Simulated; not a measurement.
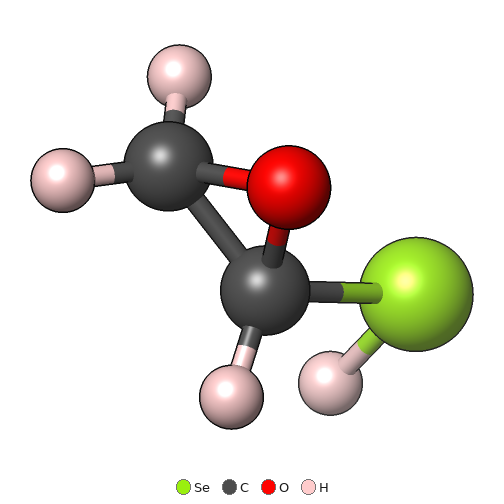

Which formula does it have?

C₂H₄OSe, 8 atoms: 2 carbon, 4 hydrogen, 1 oxygen and 1 selenium.

Give the symmetry (Schoenflies symbol).

C1.

Name some functional groups or characteristic bonds that it holds.

Among them: ether.

How many bonds of each kind are drawn?

3 C–H, 2 C–O, 1 C–Se, 1 C–C, 1 Se–H.

How many atoms are distinct by symmetry?

8: 1 Se, 1 C, 1 C, 1 O, 1 H, 1 H, 1 H, 1 H.

The parts below concern this one geometry. Atoms keep their numbers from picture to picture. The geometry was computed by an optimisation with PBE0-D4/def2-TZVP.

### Geometry

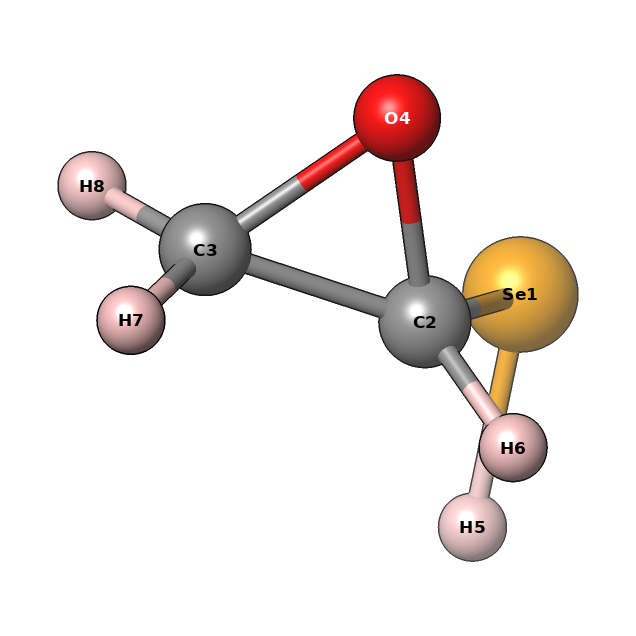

Se1 lies behind C2. The molecule seen a little off the C2–Se1 bond, C2 in front. Atoms fade into the background with distance from the viewer.

What is the torsion angle O4–C2–Se1–H5? The sign is positive where the front bond must turn clockwise to cover the back bond.

−167°, antiperiplanar (anti).

### Vibrations

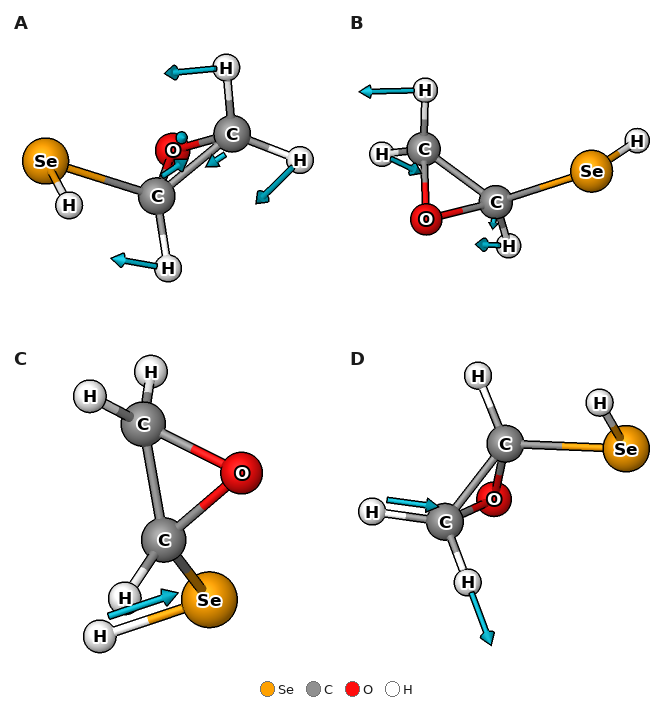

4 normal modes of one molecule or complex, as arrows. Harmonic vibrations computed with RKS PBE0-D4/def2-TZVP at a stationary point of the same level.

Match the panels to the wavenumbers 1001 cm⁻¹, 1355 cm⁻¹, 2438 cm⁻¹, 3211 cm⁻¹.

A: 1355 cm⁻¹
B: 1001 cm⁻¹
C: 2438 cm⁻¹, Se–H stretching
D: 3211 cm⁻¹, out-of-phase stretching of 2 C–H bonds

### Electronic properties

Method: RKS revPBE-D4/def2-TZVPP.

Computed properties:

- HOMO energy (Kohn–Sham orbital): −5.54 eV
- LUMO energy (Kohn–Sham orbital): −0.92 eV
- HOMO–LUMO gap: 4.61 eV
- dispersion correction: −48.1 kJ/mol

### Dipole moment

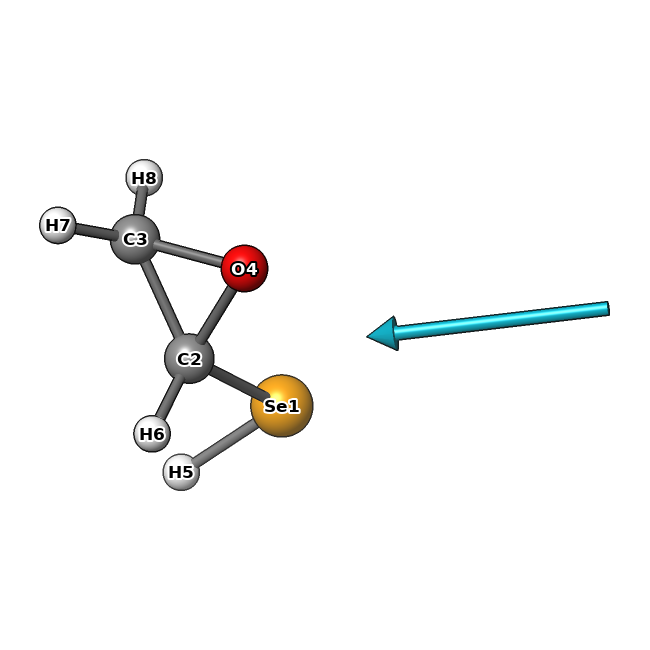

The arrow beside the molecule shows the direction of the dipole moment, from the negative to the positive end (its length means nothing). Level of theory: RKS B3LYP-D4/def2-TZVPP.

How large is the dipole moment?

2.32 D; it points from the side of Se1, O4 to the side of H7 (the outermost atoms at the two ends).

### Thermal motion

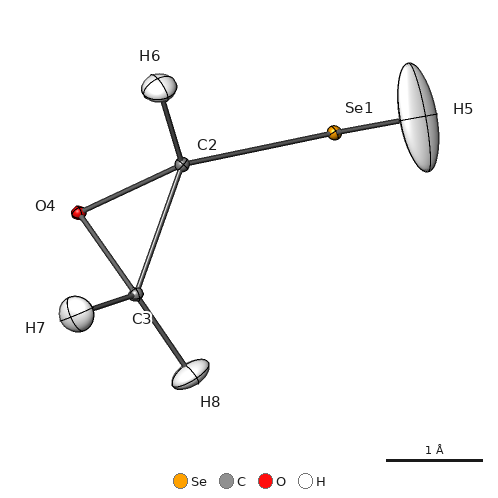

Displacement ellipsoids at the 50 % level, from the internal vibrations of the free molecule (harmonic, no overall translation or rotation; no half-axis is drawn under 0.075 Å). Vibrations computed with RKS PBE0-D4/def2-TZVP. Temperature: 0 K (zero-point motion alone).

List U_eq and the three principal root-mean-square amplitudes for each kind of atom.

```csv
atom,U_eq (Å²),rms amplitudes (Å)
Se1,0.00010,"0.004, 0.006, 0.016"
C2,0.0017,"0.037, 0.042, 0.044"
C3,0.0014,"0.026, 0.030, 0.050"
O4,0.0012,"0.023, 0.025, 0.050"
H5,0.0554,"0.083, 0.151, 0.370"
H6,0.0120,"0.081, 0.118, 0.124"
H7,0.0131,"0.082, 0.122, 0.133"
H8,0.0135,"0.075, 0.117, 0.145"
```

Wall time of the runs with 8 atoms in the input: revPBE-D4/def2-TZVPP single point, 1 s; B3LYP-D4/def2-TZVPP single point, 2.3 s; PBE0-D4/def2-TZVP relaxation, 16 s; PBE0-D4/def2-TZVP vibrational analysis, 60 s. They ran on 2 threads of AMD EPYC 9R45. Launch command: `dft run in.yaml --threads 2 --pin off --events-out ev --progress --plain --max-ram 4352MiB`. Each time covers all that its run computed. The hosts were shared with other jobs. The program was a development build.
